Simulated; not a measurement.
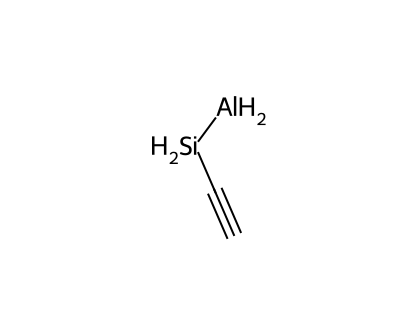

Simulated data, not a measurement (program: the program).

A structural formula.

### Transcribe the drawing into SMILES.

C#C[SiH2][AlH2]

### What is the molecular formula?

C2H5AlSi.

### An optimisation with PBE0-D4/def2-TZVP gave a structure of which point group?

Cs.

Cost: the PBE0-D4/def2-TZVP relaxation behind this (9 atoms in its input) needed 64 s (wall time) on 2 threads of Intel Xeon Platinum 8559C. The host was shared, so the time is rough. The program was a development build.
